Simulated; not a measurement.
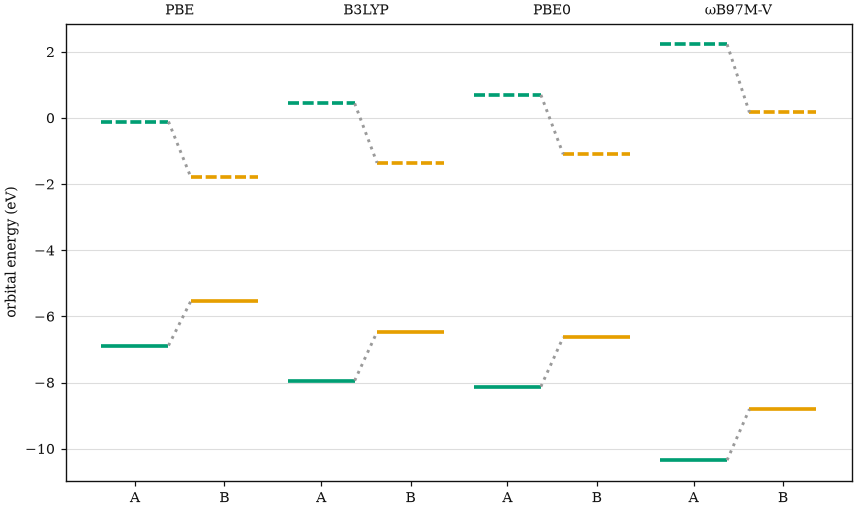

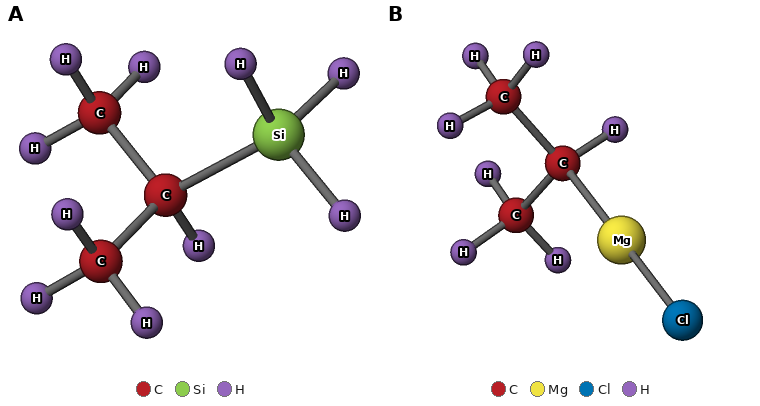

One change: A, C₃H₁₀Si (SMILES CC(C)[SiH3]), becomes B, C₃H₇ClMg (SMILES C[CH](C)[Mg][Cl]). SiH₃ on C is replaced by MgCl (bound through Mg). HOMO (solid) and LUMO (dashed) computed in def2-TZVPP at PBE0-D4/def2-TZVP geometries, both minima by their frequencies, gas phase. Empty levels above zero depend strongly on the basis.

Question: What does the change do to HOMO and LUMO?

Answer: PBE: the HOMO rises by 1.34 eV, the LUMO falls by 1.68 eV, and the separation goes from 6.77 to 3.75 eV. B3LYP: the HOMO rises by 1.47 eV, the LUMO falls by 1.80 eV, and the separation goes from 8.38 to 5.11 eV. PBE0: the HOMO rises by 1.50 eV, the LUMO falls by 1.79 eV, and the separation goes from 8.82 to 5.53 eV. ωB97M-V: the HOMO rises by 1.54 eV, the LUMO falls by 2.06 eV, and the separation goes from 12.57 to 8.97 eV.

Question: Do the functionals agree on the effect?

Answer: They agree on the direction for both levels; the HOMO shift lies between 1.34 and 1.54 eV and the LUMO shift between −2.06 and −1.68 eV, while the separations themselves differ by up to 5.8 eV between functionals.

Known limits of this run: one conformer of each flexible molecule.
